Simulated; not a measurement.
# Zone-centre vibrations of SrHfO₃

SrHfO₃ in the orthorhombic space group Imma, with a = 5.709 Å, b = 8.019 Å and c = 5.738 Å. The modes were computed with LDA by linear response, at the computed lattice constants. Each line is drawn with a width of 6 cm⁻¹, chosen for the plot; the lines are those of transverse modes, and the longitudinal ones of polar modes lie higher.

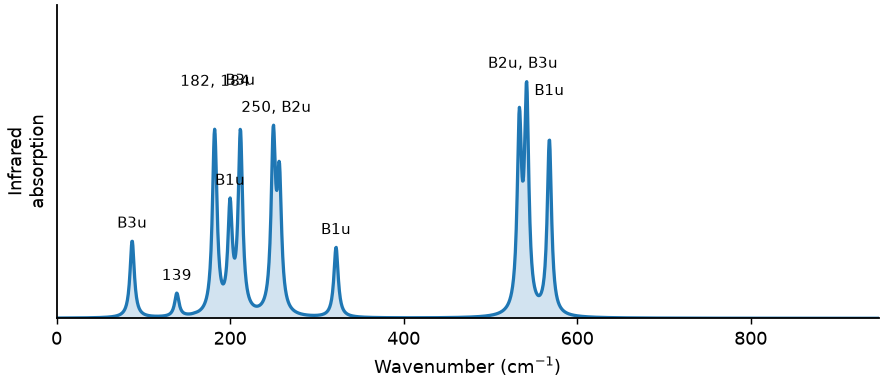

The primitive cell has ten atoms, so there are 27 optical modes at the zone centre; they fall on 27 frequencies. In the infrared spectrum the B3u mode at 541.8 cm⁻¹ is the strongest.

This is a hypothetical crystal: its structure was drawn up for calculations, not measured.

The run (DFPT phonons, LDA, SrHfO3, 10 atoms, k-mesh 6×6×6, cutoff 420 eV) took 5.6 min on 8 threads of Arm Neoverse V2, shared host.
